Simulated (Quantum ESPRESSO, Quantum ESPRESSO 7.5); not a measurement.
## puckered SnS, 1 layer: a series in strain along the second axis

Aim: how the results for puckered SnS, 1 layer change with strain along the second axis.

Method: plane-wave DFT, PBE, GBRV ultrasoft pseudopotentials, in Quantum ESPRESSO 7.5.

## Step 1: Starting point

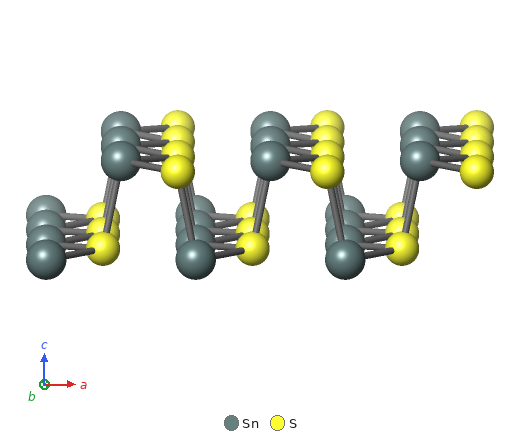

Start, viewed nearly edge on; tin teal, sulfur yellow. 3×3×1 cells are drawn. Some periodic images of atoms are drawn too.

The cell holds 4 atoms: 2 Sn and 2 S. Its edges and angles: a = 4.300 Å, b = 4.080 Å, c = 17.638 Å, α = 90.0°, β = 90.0°, γ = 90.0°. It derives from SnS. Vacuum lies along c.

As a file:

```cif
data_structure
_symmetry_space_group_name_H-M 'P 1'
_symmetry_Int_Tables_number 1
_cell_length_a 4.3000
_cell_length_b 4.0800
_cell_length_c 17.6376
_cell_angle_alpha 90.000
_cell_angle_beta 90.000
_cell_angle_gamma 90.000
_cell_volume 309.43
loop_
_atom_site_label
_atom_site_type_symbol
_atom_site_fract_x
_atom_site_fract_y
_atom_site_fract_z
_atom_site_occupancy
Sn1 Sn 0.06000 0.00000 0.42523 1
S2 S 0.44000 0.50000 0.43090 1
S3 S 0.94000 0.00000 0.56910 1
Sn4 Sn 0.56000 0.50000 0.57477 1
```

Set-up: Cell and atoms are first relaxed; each strained cell is then held, the other axis too, and the atoms relax in it. A periodic run with 15 Å of vacuum in the starting cell gives the vacuum levels, and bands follow along a path.

Members -2, -1, 0, 1 and 2 took the same steps and show in the table alone.

## Step 2: Relaxing cell and ions of the reference

What the set-up leaves free in this member is relaxed.

ref.relax.in reads:

```
&control
  prefix = 'ref.relax'
  outdir = './out'
  pseudo_dir = './pseudo'
  nstep = 80
  forc_conv_thr = 0.0004
  calculation = 'vc-relax'
  etot_conv_thr = 1e-06
/
&system
  ibrav = 0
  nat = 4
  ntyp = 2
  ecutwfc = 50
  ecutrho = 250
  occupations = 'smearing'
  smearing = 'fd'
  degauss = 0.004
/
&electrons
  conv_thr = 1e-09
  mixing_beta = 0.4
  electron_maxstep = 120
  mixing_mode = 'plain'
/
&ions
/
&cell
  cell_dofree = '2Dxy'
  press_conv_thr = 0.3
/
ATOMIC_SPECIES
  Sn  118.7100  sn_pbe_v1.4.uspp.F.UPF
  S   32.0600  s_pbe_v1.4.uspp.F.UPF
CELL_PARAMETERS angstrom
  4.30000000000000 0.00000000000000 0.00000000000000
  0.00000000000000 4.08000000000000 0.00000000000000
  0.00000000000000 0.00000000000000 17.63760000000000
ATOMIC_POSITIONS crystal
  Sn  0.060000000000 0.000000000000 0.425227922166
  S   0.440000000000 0.500000000000 0.430897627795
  S   0.940000000000 0.000000000000 0.569102372205
  Sn  0.560000000000 0.500000000000 0.574772077834
K_POINTS automatic
  8 8 1 0 0 0
```

Command:

```sh
OMP_NUM_THREADS=1 mpirun -n 4 pw.x -nk 4 -in ref.relax.in > ref.relax.out
```

What it wrote:

```text
Program PWSCF v.7.5 starts
[citation notice left out]

     Parallel version (MPI & OpenMP), running on       4 processor cores
     Number of MPI processes:                 4
     Threads/MPI process:                     1

     MPI processes distributed on     1 nodes
[...]
Current dimensions of program PWSCF are:
     Max number of different atomic species (ntypx) = 10
     Max number of k-points (npk) =  40000
     Max angular momentum in pseudopotentials (lmaxx) =  4
     Message from routine setup:
     using ibrav=0 with symmetry is DISCOURAGED, use correct ibrav instead

     K-points division:     npool     =       4
     Subspace diagonalization in iterative solution of the eigenvalue problem:
     a serial algorithm will be used

     G-vector sticks info
     --------------------
     sticks:   dense  smooth     PW     G-vecs:    dense   smooth      PW
     Sum        1255    1007    289               139445    99821   15685

     Using Slab Decomposition

     bravais-lattice index     =            0
     lattice parameter (alat)  =       8.1258  a.u.
     unit-cell volume          =    2088.1645 (a.u.)^3
     number of atoms/cell      =            4
     number of atomic types    =            2
     number of electrons       =        40.00
     number of Kohn-Sham states=           24
     kinetic-energy cutoff     =      50.0000  Ry
     charge density cutoff     =     250.0000  Ry
     scf convergence threshold =      1.0E-09
     mixing beta               =       0.4000
     number of iterations used =            8  plain     mixing
     energy convergence thresh.=      1.0E-06
     force convergence thresh. =      4.0E-04
     press convergence thresh. =      3.0E-01
     Exchange-correlation=  SLA  PW   PBX  PBC
                           (   1   4   3   4   0   0   0)
     nstep                     =           80

     celldm(1)=   8.125822  celldm(2)=   0.000000  celldm(3)=   0.000000
     celldm(4)=   0.000000  celldm(5)=   0.000000  celldm(6)=   0.000000

     crystal axes: (cart. coord. in units of alat)
               a(1) = (   1.000000   0.000000   0.000000 )
               a(2) = (   0.000000   0.948837   0.000000 )
               a(3) = (   0.000000   0.000000   4.101767 )

     reciprocal axes: (cart. coord. in units 2 pi/alat)
               b(1) = (  1.000000  0.000000  0.000000 )
               b(2) = (  0.000000  1.053922  0.000000 )
               b(3) = (  0.000000  0.000000  0.243797 )

     PseudoPot. # 1 for Sn read from file:
     ./pseudo/sn_pbe_v1.4.uspp.F.UPF
     Pseudo is Ultrasoft + core correction, Zval = 14.0
     Generated by new atomic code, or converted to UPF format
     Using radial grid of  891 points,  6 beta functions with:
                l(1) =   0
                l(2) =   0
                l(3) =   1
                l(4) =   1
                l(5) =   2
                l(6) =   2
     Q(r) pseudized with  8 coefficients,  rinner =    1.350   1.350   1.350
                                                       1.350   1.350

     PseudoPot. # 2 for S  read from file:
     ./pseudo/s_pbe_v1.4.uspp.F.UPF
     Pseudo is Ultrasoft + core correction, Zval =  6.0
     Generated by new atomic code, or converted to UPF format
     Using radial grid of  907 points,  6 beta functions with:
                l(1) =   0
                l(2) =   0
                l(3) =   1
                l(4) =   1
                l(5) =   2
                l(6) =   2
     Q(r) pseudized with  8 coefficients,  rinner =    1.300   1.300   1.300
                                                       1.300   1.300

     atomic species   valence    mass     pseudopotential
     Sn               14.00   118.71000     Sn( 1.00)
     S                 6.00    32.06000     S ( 1.00)

      4 Sym. Ops. (no inversion) found ( 2 have fractional translation)

   Cartesian axes

     site n.     atom                  positions (alat units)
         1        Sn     tau(   1) = (   0.0600000   0.0000000   1.7441860  )
         2        S      tau(   2) = (   0.4400000   0.4744186   1.7674419  )
         3        S      tau(   3) = (   0.9400000   0.0000000   2.3343256  )
         4        Sn     tau(   4) = (   0.5600000   0.4744186   2.3575814  )

     number of k points=    25  Fermi-Dirac smearing, width (Ry)=  0.0040
                       cart. coord. in units 2pi/alat
        k(    1) = (   0.0000000   0.0000000   0.0000000), wk =   0.0312500
        k(    2) = (   0.0000000   0.1317402   0.0000000), wk =   0.0625000
        k(    3) = (   0.0000000   0.2634804   0.0000000), wk =   0.0625000
        k(    4) = (   0.0000000   0.3952206   0.0000000), wk =   0.0625000
        k(    5) = (   0.0000000  -0.5269608   0.0000000), wk =   0.0312500
        k(    6) = (   0.1250000   0.0000000   0.0000000), wk =   0.0625000
        k(    7) = (   0.1250000   0.1317402   0.0000000), wk =   0.1250000
        k(    8) = (   0.1250000   0.2634804   0.0000000), wk =   0.1250000
        k(    9) = (   0.1250000   0.3952206   0.0000000), wk =   0.1250000
        k(   10) = (   0.1250000  -0.5269608   0.0000000), wk =   0.0625000
[...]
k(   25) = (  -0.5000000  -0.5269608   0.0000000), wk =   0.0312500

     Dense  grid:   139445 G-vectors     FFT dimensions: (  48,  40, 180)

     Smooth grid:    99821 G-vectors     FFT dimensions: (  40,  36, 160)

     Estimated max dynamical RAM per process >     248.68 MB

     Estimated total dynamical RAM >     892.60 MB

     Check: negative core charge=   -0.000002

     Initial potential from superposition of free atoms

     starting charge      37.9998, renormalised to      40.0000

     negative rho (up, down):  2.801E-04 0.000E+00
     Starting wfcs are   26 randomized atomic wfcs

     total cpu time spent up to now is        4.9 secs

     per-process dynamical memory:   128.7 Mb

     Self-consistent Calculation

     iteration #  1     ecut=    50.00 Ry     beta= 0.40
     Davidson diagonalization with overlap
     ethr =  1.00E-02,  avg # of iterations =  3.3

     negative rho (up, down):  1.121E-04 0.000E+00

     total cpu time spent up to now is        9.0 secs

     total energy              =    -366.57509251 Ry
     estimated scf accuracy    <       1.28833252 Ry

     iteration #  2     ecut=    50.00 Ry     beta= 0.40
[...]
negative rho (up, down):  2.048E-04 0.000E+00

[...]
total energy              =    -366.76919626 Ry
     estimated scf accuracy    <       0.11038810 Ry

     iteration #  3     ecut=    50.00 Ry     beta= 0.40
[...]
Sn               0.5534794427        0.5000000000        0.5760146290

[...]
NEW-OLD atomic charge density approx. for the potential
     New effective cutoffs (rho, wfc):  249.83   49.99

     Check: negative core charge=   -0.000002

     negative rho (up, down):  4.221E-04 0.000E+00

     total cpu time spent up to now is      108.1 secs

     per-process dynamical memory:   136.7 Mb

     Self-consistent Calculation

     iteration #  1     ecut=    50.00 Ry     beta= 0.40
     Davidson diagonalization with overlap
     ethr =  1.00E-06,  avg # of iterations = 11.0

     negative rho (up, down):  4.238E-04 0.000E+00

     total cpu time spent up to now is      119.1 secs

     total energy              =    -366.80017908 Ry
     estimated scf accuracy    <       0.00016337 Ry

[...]
iteration #  8     ecut=    50.00 Ry     beta= 0.40
[...]
negative rho (up, down):  4.308E-04 0.000E+00

[...]
End of self-consistent calculation

[...]
the Fermi energy is     0.0222 ev

!    total energy              =    -366.80020471 Ry
     estimated scf accuracy    <          4.2E-10 Ry
     smearing contrib. (-TS)   =      -0.00000001 Ry
     internal energy E=F+TS    =    -366.80020470 Ry

     The total energy is F=E-TS. E is the sum of the following terms:
     one-electron contribution =   -1065.92491341 Ry
     hartree contribution      =     545.26701464 Ry
     xc contribution           =    -102.80616116 Ry
     ewald contribution        =     256.66385523 Ry

     convergence has been achieved in   8 iterations

     negative rho (up, down):  4.308E-04 0.000E+00

     Forces acting on atoms (cartesian axes, Ry/au):

     atom    1 type  1   force =    -0.01491628    0.00000000   -0.01209101
     atom    2 type  2   force =     0.01491628    0.00000000    0.00296259
     atom    3 type  2   force =     0.01491628    0.00000000   -0.00296259
     atom    4 type  1   force =    -0.01491628    0.00000000    0.01209101

     Total force =     0.034640     Total SCF correction =     0.000060

     Computing stress (Cartesian axis) and pressure

     negative rho (up, down):  4.308E-04 0.000E+00
          total   stress  (Ry/bohr**3)                   (kbar)     P=        2.02
   0.00003081   0.00000000   0.00000000            4.53        0.00        0.00
   0.00000000   0.00001502   0.00000000            0.00        2.21        0.00
   0.00000000   0.00000000  -0.00000471            0.00        0.00       -0.69

     Energy error            =      2.8E-03 Ry
     Gradient error          =      1.5E-02 Ry/Bohr
     Cell gradient error     =      4.5E+00 kbar

     number of scf cycles    =   3
     number of bfgs steps    =   2

     enthalpy           old  =    -366.7974375865 Ry
     enthalpy           new  =    -366.8002047081 Ry

     CASE: enthalpy          _new < enthalpy          _old

     new trust radius        =       0.0529544382 bohr
     new conv_thr            =       0.0000000004 Ry

     new unit-cell volume =   2108.38149 a.u.^3 (   312.42990 Ang^3 )
     density =      1.60266 g/cm^3

CELL_PARAMETERS (angstrom)
   4.324781755   0.000000000   0.000000000
   0.000000000   4.095895882   0.000000000
   0.000000000   0.000000000  17.637600000

ATOMIC_POSITIONS (crystal)
Sn               0.0484073382        0.0000000000        0.4229931919
S                0.4515926618        0.5000000000        0.4312044696
S                0.9515926618        0.0000000000        0.5687955304
Sn               0.5484073382        0.5000000000        0.5770068081

[...]
NEW-OLD atomic charge density approx. for the potential
     New effective cutoffs (rho, wfc):  249.82   49.98

     Check: negative core charge=   -0.000002

     negative rho (up, down):  4.274E-04 0.000E+00

     total cpu time spent up to now is      156.5 secs

     per-process dynamical memory:   136.7 Mb

[...]
!    total energy              =    -366.80286616 Ry
[...]
Total force =     0.020032     Total SCF correction =     0.000016
[...]
number of bfgs steps    =   3
[...]
new trust radius        =       0.0640488428 bohr
[...]
!    total energy              =    -366.80422972 Ry
[...]
Total force =     0.008730     Total SCF correction =     0.000008
[...]
number of bfgs steps    =   4
[...]
new trust radius        =       0.0195343439 bohr
[...]
!    total energy              =    -366.80447711 Ry
[...]
Total force =     0.007391     Total SCF correction =     0.000009
[...]
number of bfgs steps    =   5
[...]
new trust radius        =       0.0292975936 bohr
[...]
!    total energy              =    -366.80487001 Ry
[...]
!    total energy              =    -366.80655310 Ry
[...]
Total force =     0.002583     Total SCF correction =     0.000014
[...]
number of bfgs steps    =  16
[...]
new trust radius        =       0.0195986452 bohr
[...]
Self-consistent Calculation

     iteration #  1     ecut=    50.00 Ry     beta= 0.40
     Davidson diagonalization with overlap
     ethr =  1.00E-06,  avg # of iterations =  7.8

     Threshold (ethr) on eigenvalues was too large:
     Diagonalizing with lowered threshold

     Davidson diagonalization with overlap
     ethr =  7.19E-08,  avg # of iterations =  4.1

     negative rho (up, down):  3.050E-04 0.000E+00

     total cpu time spent up to now is      940.4 secs

     total energy              =    -366.80658251 Ry
     estimated scf accuracy    <       0.00002550 Ry

[...]
iteration # 10     ecut=    50.00 Ry     beta= 0.40
[...]
negative rho (up, down):  3.048E-04 0.000E+00

[...]
End of self-consistent calculation

          k = 0.0000 0.0000 0.0000 ( 12493 PWs)   bands (ev):

   -21.5020 -21.4942 -21.4829 -21.4774 -21.4681 -21.4393 -21.4308 -21.4257
   -21.4172 -21.4114 -13.8070 -12.3292  -6.7871  -4.7599  -4.2232  -3.6999
    -3.5220  -2.2954  -2.2158  -0.5939   1.0343   3.1421   3.1480   3.8535

          k = 0.0000 0.1332 0.0000 ( 12499 PWs)   bands (ev):

   -21.4986 -21.4917 -21.4847 -21.4799 -21.4657 -21.4395 -21.4314 -21.4246
   -21.4188 -21.4114 -13.7176 -12.3130  -6.9970  -5.1841  -4.1397  -3.6143
    -3.3757  -2.2567  -1.8498  -0.6920   1.1720   3.0586   3.3580   3.4035

          k = 0.0000 0.2665 0.0000 ( 12439 PWs)   bands (ev):

   -21.4915 -21.4890 -21.4851 -21.4842 -21.4604 -21.4405 -21.4319 -21.4226
   -21.4212 -21.4111 -13.4631 -12.3057  -7.4182  -6.0553  -3.8501  -3.3412
    -3.0169  -2.1236  -1.1990  -0.9758   1.5734   1.8896   2.7775   3.2562

          k = 0.0000 0.3997 0.0000 ( 12436 PWs)   bands (ev):

   -21.4929 -21.4918 -21.4817 -21.4798 -21.4542 -21.4434 -21.4317 -21.4267
   -21.4168 -21.4113 -13.0912 -12.4113  -7.6659  -6.9060  -3.4064  -2.9634
    -2.6239  -2.0912  -1.2350  -0.6902   0.9931   2.1536   2.1616   2.3279

          k = 0.0000-0.5329 0.0000 ( 12454 PWs)   bands (ev):

   -21.4942 -21.4942 -21.4786 -21.4786 -21.4482 -21.4482 -21.4298 -21.4298
   -21.4131 -21.4131 -12.6967 -12.6967  -7.4942  -7.4942  -2.9571  -2.9571
    -2.3223  -2.3223  -0.9643  -0.9643   1.2862   1.2862   2.1980   2.1980

          k = 0.1276 0.0000 0.0000 ( 12481 PWs)   bands (ev):

   -21.5007 -21.4934 -21.4839 -21.4786 -21.4653 -21.4391 -21.4303 -21.4255
   -21.4176 -21.4122 -13.7283 -12.3310  -7.0230  -5.2551  -4.0986  -3.4533
    -3.4184  -2.1611  -1.8469  -0.7211   1.1800   2.9927   3.2757   3.4486

[...]
-21.4131 -21.4131 -12.5469 -12.5469  -7.1178  -7.1178  -4.147
[key lines of the parts left out:]
total energy              =    -366.80658705 Ry
the Fermi energy is     0.2668 ev
convergence has been achieved in  11 iterations
```

Wall time 21 min (4 MPI ranks of Intel Xeon Platinum 8259CL at 2.50GHz (Skylake/Cascade Lake), shared host); peak memory 1.1 GiB; 84 min of CPU time.

The steps of the relaxation (22 of 23):

```
step  energy less that of the first step (eV)  largest force (eV/Å)  volume (Å³)
   1                                   0.0000                0.8234       309.43
   2                                  -0.0456                0.6581       310.42
   3                                  -0.0832                0.4937       311.33
   4                                  -0.1194                0.2734       312.43
   5                                  -0.1380                0.1487       313.24
   6                                  -0.1414                0.1334       312.97
   7                                  -0.1467                0.1063       311.91
   8                                  -0.1541                0.0685       309.56
   9                                  -0.1607                0.0840       305.73
  10                                  -0.1632                0.1024       303.66
  11                                  -0.1659                0.1080       301.61
  13                                  -0.1682                0.0523       300.57
  14                                  -0.1687                0.0292       300.51
  15                                  -0.1690                0.0378       300.39
  16                                  -0.1693                0.0387       300.20
  17                                  -0.1696                0.0337       299.95
  18                                  -0.1701                0.0322       299.76
  19                                  -0.1704                0.0190       299.83
  20                                  -0.1706                0.0081       300.07
  21                                  -0.1706                0.0071       300.19
  22                                  -0.1706                0.0062       300.24
  23                                  -0.1479                0.0063       300.24
```

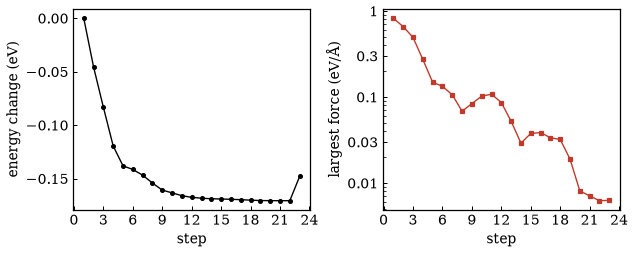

Energy and largest force along the relaxation.

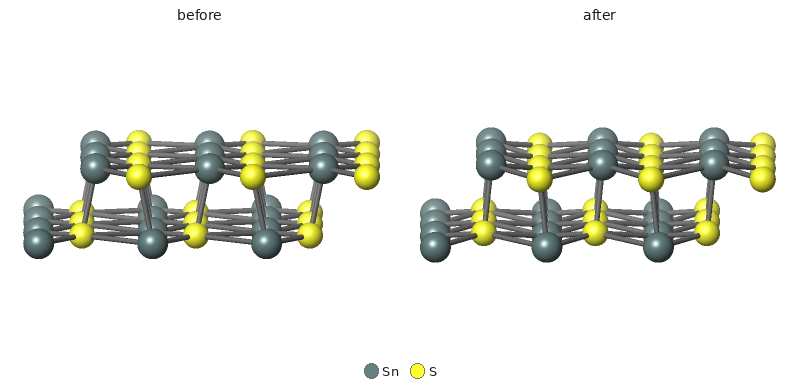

Before and after, at one scale.

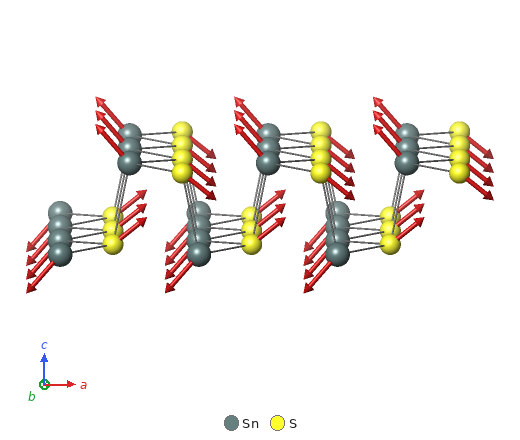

Displacements in the relaxation, exaggerated, measured against the changing cell; the longest in the cell stands for 0.18 Å. 3×3×1 cells are drawn. Some periodic images of atoms are drawn too.

```
cell as run  before  after  change
      a (Å)   4.300  4.207  -2.2 %
      b (Å)   4.080  4.047  -0.8 %
```

The atoms that moved most (Å, along periodic axes as changes of fractional coordinates times the final cell, across vacuum about the mean position):

```
atom      dx     dy      dz  length
 Sn1  -0.117  0.000  -0.134   0.178
 Sn4  -0.117  0.000   0.134   0.178
  S2   0.117  0.000   0.094   0.150
  S3   0.117  0.000  -0.094   0.150
```

 The last row is no step: it is a fresh SCF in the final cell with a new plane-wave basis, +23 meV from the row before, a sign that the cell is biased by the basis (Pulay stress).

Read from the output:

```
free energy  : -4990.6357 eV
Fermi energy : 0.262 eV
```

[end of part 1 of 7]

[Logs are printed without paths, hosts, clocks, repeated set-up lines and the standing remarks that a program may print on its own settings, such as how far it seeks lower states.]

[Hosts, paths, dates, database ids (printed as entryN), source tags and the programs' standing remarks are cut or masked in the printed files.]

[Maps of the electrostatic potential energy from the unnamed code leave out the sawtooth potential of an applied field or a dipole correction, so their vacuum need not be flat; planar profiles and work functions include it.]
